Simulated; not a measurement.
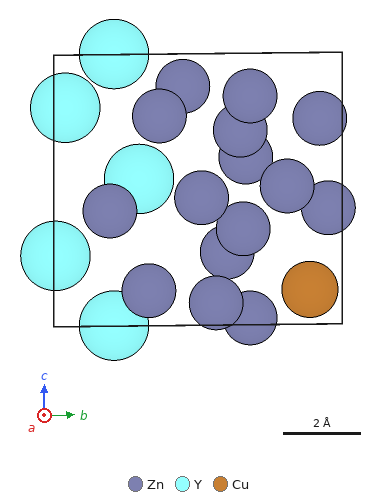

Starting frame of a dynamics run of an amorphous cell of composition Y₄Zn₁₅Cu (20 atoms in the cell). A spheres-only model of the simulation cell, seen along the a axis.

Computed with DFT PBE, scalar-relativistic, plane waves, PAW.

Input file:
```yaml
crystal:
  lattice:
    - [7.08189, 0.055227, -0.043226]
    - [0.055227, 7.537512, 0.038165]
    - [-0.043226, 0.038165, 7.093807]
  atoms:
    - { symbol: Zn, position: [0.7175639297, 0.5631107399, 0.0819104673] }
    - { symbol: Zn, position: [0.927504575, 0.6806199198, 0.8424273853] }
    - { symbol: Zn, position: [0.7863586875, 0.5125754868, 0.4696151336] }
    - { symbol: Zn, position: [0.2065220856, 0.665729999, 0.617526187] }
    - { symbol: Zn, position: [0.8522350189, 0.3664998079, 0.7723337188] }
    - { symbol: Zn, position: [0.1672601448, 0.4476298075, 0.8805283482] }
    - { symbol: Zn, position: [0.1024543594, 0.6015381935, 0.2689203006] }
    - { symbol: Zn, position: [0.9564800547, 0.3300259914, 0.1293344281] }
    - { symbol: Zn, position: [0.6115303932, 0.9519569924, 0.4278777647] }
    - { symbol: Zn, position: [0.5372589067, 0.6468018839, 0.7168571666] }
    - { symbol: Zn, position: [0.9131143974, 0.8090874859, 0.509634371] }
    - { symbol: Zn, position: [0.3715850961, 0.680831284, 0.0251605329] }
    - { symbol: Zn, position: [0.7093737223, 0.9220368462, 0.7573505622] }
    - { symbol: Zn, position: [0.4963234246, 0.6568389696, 0.3535456847] }
    - { symbol: Zn, position: [0.8351424802, 0.1949011133, 0.42428985] }
    - { symbol: "Y", position: [0.2054409023, 0.0061363581, 0.2612265795] }
    - { symbol: "Y", position: [0.5113480785, 0.2090962026, 0.0020471065] }
    - { symbol: "Y", position: [0.13794937, 0.0401645607, 0.8062284601] }
    - { symbol: "Y", position: [0.3919087674, 0.2957786486, 0.5411679547] }
    - { symbol: Cu, position: [0.7908721021, 0.8880253761, 0.127847215] }
  symmetry: { detect: false }
basis:
  ecutwfc: 320
  xc_grid: 1
kpoints:
  mp_grid: { grid: [1, 1, 1], shift: [0.25, 0.25, 0.25] }
hamiltonian:
  xc: pbe
scf:
  occupations: { method: fermi_dirac, width: 0.1181 }
  lower_state_search: "off"
  convergence: { dr2_threshold: 1.0e-05 }
output:
  forces: true
  stress: true
md:
  timestep: 3.0
  n_steps: 24
  ensemble: nvt_langevin
  friction: 0.03
  temperature: 1370.0
  initial_velocities: maxwell_boltzmann
  seed: 70763
```

Launched with:
```bash
dft run input.yaml --threads 2 --pin off --max-ram 5120MiB --backend cpu --events-out ev --progress --plain --runs-dir out
```

Q: What does the trajectory do?

A: The mean temperature in the second half is 1157 K (standard deviation 237 K). The potential energy still changes at the end, so equilibrium isn't shown. The potential energy in the second half lies on average 36.9 meV per atom below the first frame. The mean pressure there is 3.6 GPa. Root-mean-square distances from the starting positions over the second half, with the common drift of all atoms taken out: Zn 0.25 Å, Y 0.24 Å, Cu 0.16 Å. The run lasts only 72 fs, too short to tell vibration from diffusion.

Along the run (each row but the first and the last is the mean over the interval that it begins):

```
time (fs)  potential energy (meV/atom)  T (K)  p (GPa)
      0.0                          0.0   1302      4.1
     12.0                         -2.8   1114      4.1
     24.0                        -15.7   1141      4.0
     36.0                        -29.5   1357      3.9
     48.0                        -33.1   1206      3.7
     60.0                        -43.4    882      3.2
     72.0                        -55.6   1264      3.2
```

The paths of the atoms, magnified 2 times:

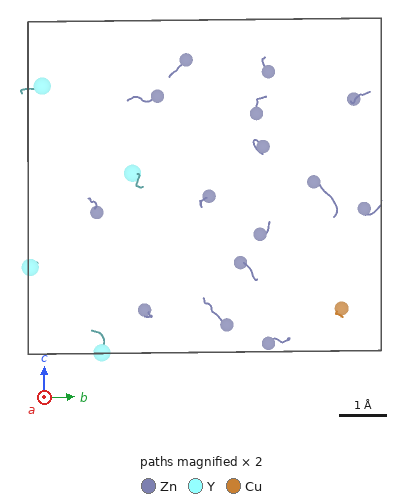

Limits of the set-up: the k-point mesh may be coarse for a cell with partly filled bands; the cutoff lies below the recommended one; the periodic images lie only 7.1 Å apart, so the values are limited by the cell's size.

Cost: the PBE dynamics run behind this (20 atoms in its input) took 82 s of wall time on 2 threads of Arm Neoverse V1, with a peak memory of 0.54 GiB. The host was shared, and the program was a development build.
